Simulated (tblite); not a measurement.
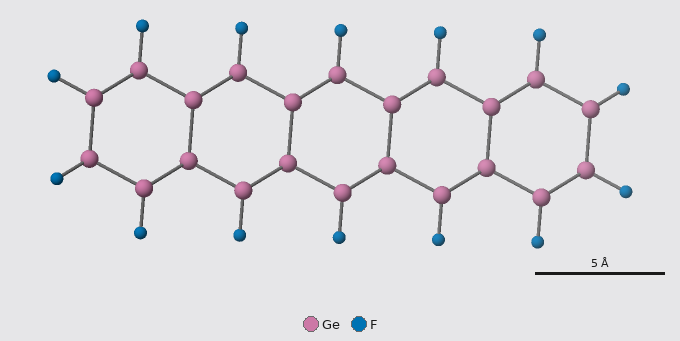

*The input geometry (ball-and-stick view, seen at a tilt). Sticks mark near contacts.*

## Geometry relaxation of Ge₂₂F₁₄ (part 1 of 4)

- system: Ge₂₂F₁₄
- method: GFN2-xTB geometry optimisation, gas phase (tblite 0.8.0)

The run did not end well.

### Input
```
{"job": {"kind": "relax", "xc": "GFN2-xTB", "basis": "xTB"}, "charge": 0, "multiplicity": 1}
Ge    10.061600     1.159400    -0.341600
Ge     8.042200     2.325100     0.333100
Ge     6.039200     1.158900    -0.339000
Ge     6.033300    -1.156800     0.333800
Ge     8.044400    -2.323700    -0.336600
Ge    10.053400    -1.161700     0.337400
Ge    -6.033900     1.162900    -0.343300
Ge    -8.042000     2.325200     0.341500
Ge   -10.054000     1.159100    -0.340400
Ge   -10.059500    -1.162000     0.341600
Ge    -8.047500    -2.323700    -0.342100
Ge    -6.036500    -1.163200     0.340000
Ge     2.007900     1.161900    -0.335000
Ge     0.002200     2.321900     0.337300
Ge    -2.013500     1.166300    -0.339800
Ge    -2.013200    -1.160600     0.346300
Ge     0.000400    -2.320600    -0.339100
Ge     2.010200    -1.164600     0.339000
Ge     4.022100     2.324300     0.342500
Ge     4.025500    -2.321600    -0.337300
Ge    -4.025000     2.326300     0.341500
Ge    -4.023600    -2.321000    -0.340200
F     11.531200     2.015200     0.164000
F      8.041200     4.016900    -0.158900
F      8.045900    -4.018600     0.158300
F     11.521700    -2.011500    -0.154900
F     -8.044700     4.023500    -0.158100
F    -11.528400     2.011200     0.158600
F    -11.527200    -2.010200    -0.159400
F     -8.044300    -4.020800     0.160800
F      0.003600     4.021800    -0.158500
F     -0.001900    -4.019900     0.157600
F      4.021700     4.021300    -0.159300
F      4.024800    -4.022500     0.161100
F     -4.021500     4.023000    -0.160700
F     -4.022200    -4.019000     0.154500
```

The first line tells a small driver script what to run in tblite; the rest is the geometry in Å.

Launched with:
```bash
OMP_NUM_THREADS=8 python <driver script> task.json out
```

### Output
```
step      E/eV     max force
  0   -2990.04994    1.720
  1   -2990.80016    1.464
  2   -2992.58105    0.520
  3   -2992.63070    0.433
  4   -2992.71956    0.273
  5   -2992.73070    0.280
  6   -2992.91085    0.331
  7   -2992.98813    0.415
  8   -2993.05291    0.526
  9   -2993.10093    0.434
 10   -2993.13348    0.221
 11   -2993.15128    0.108
 12   -2993.15627    0.104
 13   -2993.15878    0.092
 14   -2993.16327    0.077
 15   -2993.16841    0.128
 16   -2993.17491    0.172
 17   -2993.18382    0.191
 18   -2993.19867    0.269
 19   -2993.22045    0.312
 20   -2993.24336    0.254
 21   -2993.25979    0.183
 22   -2993.27013    0.167
 23   -2993.27720    0.125
 24   -2993.28306    0.110
 25   -2993.28899    0.097
 26   -2993.29324    0.130
 27   -2993.29842    0.128
 28   -2993.30566    0.117
 29   -2993.31315    0.144
 30   -2993.32267    0.187
 31   -2993.33483    0.209
 32   -2993.35081    0.187
 33   -2993.36542    0.127
 34   -2993.37354    0.100
 35   -2993.37650    0.079
 36   -2993.37860    0.082
 37   -2993.38182    0.076
 38   -2993.38604    0.092
 39   -2993.39075    0.121
 40   -2993.39547    0.140
 41   -2993.40102    0.136
 42   -2993.40782    0.140
 43   -2993.41398    0.123
 44   -2993.41740    0.088
 45   -2993.41893    0.091
 46   -2993.41997    0.071
 47   -2993.42091    0.037
 48   -2993.42154    0.036
 49   -2993.42197    0.048
 50   -2993.42252    0.054
 51   -2993.42351    0.056
 52   -2993.42510    0.062
 53   -2993.42710    0.085
 54   -2993.42898    0.079
 55   -2993.43074    0.077
 56   -2993.43199    0.065
 57   -2993.43335    0.060
 58   -2993.43426    0.075
 59   -2993.43533    0.088
 60   -2993.43657    0.077
 61   -2993.43794    0.059
 62   -2993.43913    0.061
 63   -2993.44033    0.062
 64   -2993.44192    0.074
 65   -2993.44395    0.074
 66   -2993.44567    0.048
 67   -2993.44652    0.040
 68   -2993.44682    0.038
 69   -2993.44717    0.041
 70   -2993.44778    0.050
 71   -2993.44881    0.068
 72   -2993.45030    0.088
 73   -2993.45249    0.103
 74   -2993.45537    0.125
 75   -2993.45890    0.159
 76   -2993.46175    0.181
 77   -2993.46851    0.138
 78   -2993.47263    0.108
 79   -2993.47527    0.131
 80   -2993.47982    0.127
 81   -2993.48641    0.170
 82   -2993.49725    0.196
 83   -2993.49181    0.555
 84   -2993.51832    0.177
 85   -2993.52799    0.191
 86   -2993.54616    0.432
 87   -2993.56194    0.178
 88   -2993.57223    0.150
 89   -2993.58453    0.246
 90   -2993.59167    0.218
 91   -2993.60211    0.227
 92   -2993.61392    0.226
 93   -2993.62274    0.226
 94   -2993.63488    0.228
 95   -2993.65083    0.255
 96   -2993.67912    0.306
 97   -2993.71735    0.408
 98   -2993.74265    0.375
 99   -2993.76834    0.415
100   -2993.79810    0.379
101   -2993.82596    0.422
102   -2993.86188    0.302
103   -2993.89527    0.325
104   -2993.92244    0.336
105   -2993.95553    0.343
106   -2993.98169    0.328
107   -2994.00556    0.373
108   -2994.03835    0.352
109   -2994.06681    0.318
110   -2994.09210    0.326
111   -2994.11774    0.349
112   -2994.14677    0.442
113   -2994.17894    0.413
114   -2994.21138    0.493
115   -2994.24702    0.413
116   -2994.28814    0.452
117   -2994.34473    0.471
118   -2994.43937    0.603
119   -2994.51216    0.731
120   -2994.58523    0.890
121   -2994.68167    0.736
122   -2994.83906    0.658
123   -2994.90361    0.938
124   -2995.00317    0.628
125   -2995.09304    0.525
126   -2995.18935    0.532
127   -2995.29762    0.524
128   -2995.43546    0.481
129   -2995.51331    0.677
130   -2995.57858    0.532
131   -2995.68929    0.444
132   -2995.76483    0.423
133   -2995.83447    0.427
134   -2995.89710    0.475
135   -2995.95337    0.454
136   -2996.00700    0.370
137   -2996.05232    0.315
138   -2996.08615    0.307
139   -2996.11827    0.274
140   -2996.14886    0.255
141   -2996.17993    0.331
142   -2996.21042    0.307
143   -2996.23777    0.325
144   -2996.26196    0.300
145   -2996.28541    0.287
146   -2996.31234    0.335
147   -2996.34095    0.342
148   -2996.36825    0.274
149   -2996.39636    0.295
150   -2996.42721    0.290
151   -2996.46099    0.284
152   -2996.49591    0.368
153   -2996.52220    0.351
154   -2996.54622    0.263
155   -2996.56745    0.206
156   -2996.59024    0.242
157   -2996.61178    0.283
158   -2996.63684    0.236
159   -2996.66601    0.318
160   -2996.69491    0.284
161   -2996.72215    0.252
162   -2996.74966    0.313
163   -2996.77491    0.376
164   -2996.79724    0.390
165   -2996.82169    0.303
166   -2996.84867    0.272
167   -2996.88412    0.382
168   -2996.91933    0.437
169   -2996.96128    0.388
170   -2997.00178    0.273
171   -2997.04273    0.323
172   -2997.08417    0.313
173   -2997.12593    0.483
174   -2997.16712    0.376
175   -2997.21221    0.429
176   -2997.25299    0.332
177   -2997.30863    0.267
178   -2997.34571    0.249
179   -2997.38618    0.316
180   -2997.42305    0.344
181   -2997.45637    0.331
182   -2997.49780    0.314
183   -2997.54006    0.216
184   -2997.57732    0.355
185   -2997.59807    0.296
186   -2997.64362    0.259
187   -2997.66800    0.272
188   -2997.70831    0.298
189   -2997.75141    0.347
190   -2997.80277    0.416
191   -2997.88721    0.518
192   -2997.99541    0.551
193   -2998.06280    0.566
194   -2998.14724    0.502
195   -2998.21454    0.518
196   -2998.28877    0.458
197   -2998.35005    0.333
198   -2998.40059    0.426
199   -2998.44619    0.476
200   -2998.49199    0.488
201   -2998.54418    0.420
202   -2998.60626    0.430
203   -2998.68195    0.416
204   -2998.78112    0.433
205   -2998.89446    0.589
206   -2999.01732    0.763
207   -2999.14967    0.778
208   -2999.32162    0.811
209   -2999.45036    0.740
210   -2999.49347    0.692
211   -2999.70495    0.529
212   -2999.81542    0.482
213   -2999.92315    0.534
214   -3000.00596    0.534
215   -3000.07417    0.482
216   -3000.15869    0.447
217   -3000.29157    0.916
218   -3000.73031    3.756
219   -3000.39011    1.215
220   -3000.00969    0.584
221   -3000.41251    1.183
222   -3000.45451    1.594
223   -3000.44601    1.177
224   -3000.45266    1.214
225   -3000.45329    1.053
226   -3000.45269    1.203
227   -3000.45272    1.200
228   -3000.45307    1.171
229   -3000.45290    1.194
230   -3000.45323    1.145
231   -3000.45325    1.140
232   -3000.45328    1.135
233   -3000.45330    1.138
234   -3000.45330    1.147
235   -3000.45298    1.139
236   -3000.45982    1.272
237   -3000.46553    1.306
238   -3000.48472    1.386
239   -3000.50362    1.345
240   -3000.52640    0.820
241   -3000.54118    0.387
242   -3000.55879    0.375
243   -3000.55512    0.307
244   -3000.55662    0.348
245   -3000.55537    0.330
246   -3000.55859    0.374
247   -3000.56342    0.445
248   -3000.54492    0.361
249   -3000.58144    0.635
250   -3000.53376    0.276
251   -3000.56189    0.491
252   -3000.54791    0.475
253   -3000.58316    0.817
254   -3000.55113    0.455
255   -3000.54070    0.389
256   -3000.56315    0.494
257   -3000.74775    1.807
258   -3000.56223    0.454
259   -3000.56087    0.421
260   -3000.59028    1.020
261   -3000.56117    0.416
262   -3000.55904    0.404
263   -3000.56285    0.470
264   -3000.56379    0.527
265   -3000.56241    0.632
266   -3000.56389    0.526
267   -3000.56396    0.530
268   -3000.56261    0.494
269   -3000.56370    0.496
270   -3000.56351    0.483
271   -3000.56118    0.686
272   -3000.56277    0.459
273   -3000.56258    0.483
274   -3000.56271    0.456
275   -3000.56258    0.466
276   -3000.56288    0.440
277   -3000.56284    0.434
278   -3000.56289    0.442
279   -3000.56283    0.444
280   -3000.56339    0.434
281   -3000.56385    0.428
282   -3000.56528    0.416
283   -3000.56724    0.408
284   -3000.57033    0.407
285   -3000.57445    0.417
286   -3000.58111    0.434
287   -3000.58870    0.428
288   -3000.60481    0.413
289   -3000.56946    0.544
290   -3000.62152    0.435
291   -3000.62818    0.389
292   -3000.64143    0.417
293   -3000.65232    0.427
294   -3000.65764    0.463
295   -3000.66185    0.453
296   -3000.66537    0.445
297   -3000.66764    0.441
298   -3000.67014    0.419
299   -3000.67224    0.412
300   -3000.67280    0.405
301   -3000.67227    0.413
302   -3000.67340    0.403
303   -3000.67396    0.403
304   -3000.67721    0.424
305   -3000.66860    0.396
306   -3000.68542    0.465
307   -3000.66918    0.408
308   -3000.59417    0.665
309   -3000.66838    0.392
310   -3000.66914    0.391
311   -3000.66878    0.398
312   -3000.66564    0.415
313   -3000.66926    0.393
314   -3000.66889    0.392
315   -3000.67418    0.430
316   -3000.66895    0.384
317   -3000.66610    0.373
318   -3000.66707    0.393
319   -3000.66266    0.379
320   -3000.68209    0.428
321   -3000.69220    0.425
322   -3000.71163    0.406
323   -3000.72089    0.399
324   -3000.70747    0.456
325   -3000.72481    0.393
326   -3000.72881    0.389
327   -3000.77194    0.452
328   -3000.79846    0.540
329   -3000.81398    0.472
330   -3000.81703    0.491
331   -3000.81131    0.508
332   -3000.82848    0.540
333   -3000.84311    0.496
334   -3000.85890    0.447
335   -3000.92466    0.567
336   -3001.00010    0.999
337   -3001.32472    3.774
338   -3001.03032    1.031
339   -3000.37798    1.044
340   -3001.03456    1.017
341   -3001.24875    2.402
342   -3001.52526    5.622
343   -3001.23141    2.780
344   -3001.28607    4.469
345   -3001.24432    2.199
346   -3001.30678    4.532
347   -3001.56628    8.142
348   -3001.31787    4.702
349   -3001.22808    4.912
350   -3001.32036    3.950
351   -3001.31967    3.673
352   -3001.31928    3.702
353   -3001.31915    3.647
354   -3001.31885    3.684
355   -3001.31853    3.644
356   -3001.31879    3.683
357   -3001.31776    3.697
358   -3001.32544    3.552
359   -3001.33021    3.487
360   -3001.34698    3.182
361   -3001.36909    3.009
362   -3001.39200    2.340
363   -3001.41891    2.457
364   -3001.42981    2.321
365   -3001.42721    2.189
366   -3001.42976    2.320
367   -3001.42974    2.318
368   -3001.42980    2.322
369   -3001.42983    2.322
370   -3001.42973    2.321
371   -3001.43008    2.325
372   -3001.43024    2.333
373   -3001.43065    2.350
374   -3001.43081    2.376
375   -3001.43065    2.366
376   -3001.43111    2.388
377   -3001.43144    2.394
378   -3001.43272    2.401
379   -3001.43465    2.409
380   -3001.43796    2.428
381   -3001.44186    2.469
382   -3001.44529    2.534
383   -3001.44797    2.616
384   -3001.44825    2.712
385   -3001.44798    2.771
386   -3001.39051    1.974
387   -3001.44870    2.711
388   -3001.44874    2.684
389   -3001.44860    2.712
390   -3001.44805    2.508
391   -3001.44854    2.698
392   -3001.44787    2.687
393   -3001.45373    2.711
394   -3001.45839    2.578
395   -3001.46592    2.292
396   -3001.48134    2.609
397   -3001.50962    2.700
398   -3001.55864    3.219
399   -3001.47207    2.921
400   -3001.56510    3.360
401   -3001.51818    2.410
402   -3001.55866    3.213
403   -3001.55553    3.042
404   -3001.55023    3.172
405   -3001.55379    2.962
406   -3001.55234    2.952
407   -3001.55832    3.049
408   -3001.56245    3.126
409   -3001.56996    3.330
410   -3001.57273    3.566
411   -3001.57088    3.621
412   -3001.57415    3.532
413   -3001.57354    3.549
414   -3001.57344    3.433
415   -3001.57321    3.462
416   -3001.57314    3.421
417   -3001.57296    3.436
418   -3001.57323    3.399
419   -3001.57333    3.348
420   -3001.56974    2.653
421   -3001.57420    3.383
422   -3001.57562    3.611
423   -3001.56487    3.400
424   -3001.59962    4.391
425   -3001.56601    3.107
426   -3001.59940    4.362
427   -3001.59835    5.012
428   -3001.58470    4.644
429   -3001.63570    5.883
430   -3001.59049    5.926
431   -3001.63500    5.902
432   -3001.64944    6.776
433   -3001.63470    5.886
434   -3001.63461    5.859
435   -3001.62738    5.807
436   -3001.66704    6.624
437   -3001.75566    8.664
438   -3001.60594    9.532
439   -3001.72592    8.087
440   -3001.70849    7.896
441   -3001.81303    9.200
442   -3001.71367    8.145
443   -3001.73088    7.772
444   -3001.68376    6.717
445   -3001.89425   10.011
446   -3001.67994    6.619
447   -3001.55445    5.197
448   -3001.75591    8.014
449   -3002.23646   11.764
450   -3001.76445    8.073
451   -3001.70362    7.053
452   -3001.91740   10.006
453   -3001.70057    6.966
454   -3001.20532    5.494
455   -3001.64596    6.498
456   -3001.38153    5.334
457   -3001.71366    7.076
458   -3001.81267    8.587
459   -3002.02671   11.557
460   -3001.65699   10.513
461   -3002.17220   13.796
462   -3002.41845   18.608
463   -3002.46082   21.413
464   -3002.08649   21.594
465   -3002.47927   21.207
466   -3002.54240   21.133
467   -3002.57598   21.759
468   -3002.79334   23.371
469   -3003.14433   25.908
470   -3003.28820   28.504
471   -3003.17087   25.914
472   -3003.27789   28.410
473   -3003.18361   27.288
474   -3003.26691   28.394
475   -3003.22950   25.842
476   -3003.29996   26.287
477   -3003.35619   25.031
478   -3003.39407   22.588
479   -3003.50661   21.308
480   -3003.74480   19.020
481   -3003.99217   19.318
482   -3004.20430   19.575
483   -3004.38359   19.151
484   -3004.75099   17.734
485   -3005.15977   16.346
486   -3005.60980   17.329
487   -3006.23454   18.466
488   -3007.01724   20.717
489   -3007.20785   22.209
490   -3007.43734   21.259
491   -3007.01781   21.697
492   -3008.45009   23.574
493   -3010.14443   22.336
494   -3011.57650   25.504
495   -3012.93438   29.935
496   -3013.67721   34.824
497   -3014.70014   35.498
498   -3016.08263   35.618
499   -3017.63725   35.779
500   -3014.54748   34.452
```

### Trajectory as extended XYZ (Å, eV, eV/Å), 23 of the 24 frames kept, from step=0 to step=500
```
36
Properties=species:S:1:pos:R:3:forces:R:3 step=0 energy=-2990.04994
Ge   10.0616    1.1594   -0.3416    0.1600   0.3560  -1.6430
Ge    8.0422    2.3251    0.3331    0.0650  -0.1600   1.5860
Ge    6.0392    1.1589   -0.3390   -0.1320  -0.0430  -1.6290
Ge    6.0333   -1.1568    0.3338   -0.0040   0.0570   1.6360
Ge    8.0444   -2.3237   -0.3366   -0.0510   0.0920  -1.5820
Ge   10.0534   -1.1617    0.3374    0.1420  -0.2580   1.6950
Ge   -6.0339    1.1629   -0.3433    0.0410  -0.1290  -1.5830
Ge   -8.0420    2.3252    0.3415    0.0090  -0.0620   1.5310
Ge  -10.0540    1.1591   -0.3404   -0.1810   0.3320  -1.6270
Ge  -10.0595   -1.1620    0.3416   -0.1270  -0.2860   1.6610
Ge   -8.0475   -2.3237   -0.3421    0.0270   0.0570  -1.5330
Ge   -6.0365   -1.1632    0.3400    0.0320   0.1290   1.5780
Ge    2.0079    1.1619   -0.3350    0.0690  -0.1730  -1.5330
Ge    0.0022    2.3219    0.3373   -0.0570  -0.3020   1.3490
Ge   -2.0135    1.1663   -0.3398   -0.0090  -0.1820  -1.4970
Ge   -2.0132   -1.1606    0.3463    0.0060   0.1710   1.4920
Ge    0.0004   -2.3206   -0.3391   -0.0480   0.3140  -1.3390
Ge    2.0102   -1.1646    0.3390    0.0310   0.1670   1.5310
Ge    4.0221    2.3243    0.3425    0.0610  -0.3810   1.2710
Ge    4.0255   -2.3216   -0.3373    0.0010   0.3210  -1.2930
Ge   -4.0250    2.3263    0.3415   -0.0310  -0.3580   1.2820
Ge   -4.0236   -2.3210   -0.3402   -0.0240   0.3760  -1.2780
F    11.5312    2.0152    0.1640    0.4940   0.2420   0.3030
F     8.0412    4.0169   -0.1589   -0.0920   0.6090  -0.3950
F     8.0459   -4.0186    0.1583   -0.0860  -0.5680   0.3810
F    11.5217   -2.0115   -0.1549    0.5740  -0.2980  -0.3260
F    -8.0447    4.0235   -0.1581    0.0850   0.5110  -0.3600
F   -11.5284    2.0112    0.1586   -0.4910   0.2440   0.2930
F   -11.5272   -2.0102   -0.1594   -0.5600  -0.2840  -0.3220
F    -8.0443   -4.0208    0.1608    0.0830  -0.5120   0.3590
F     0.0036    4.0218   -0.1585    0.0060   0.4450  -0.3510
F    -0.0019   -4.0199    0.1576    0.0030  -0.4480   0.3520
F     4.0217    4.0213   -0.1593    0.0190   0.4410  -0.3510
F     4.0248   -4.0225    0.1611    0.0220  -0.4120   0.3410
F    -4.0215    4.0230   -0.1607   -0.0190   0.4440  -0.3490
F    -4.0222   -4.0190    0.1545   -0.0180  -0.4550   0.3490
```

Run time: the GFN2-xTB geometry optimisation behind this (36 atoms in its input) lasted 2.5 min of wall time on 8 threads of Arm Neoverse V1, with a peak memory of 0.16 GiB. The host was shared, so the time is rough.
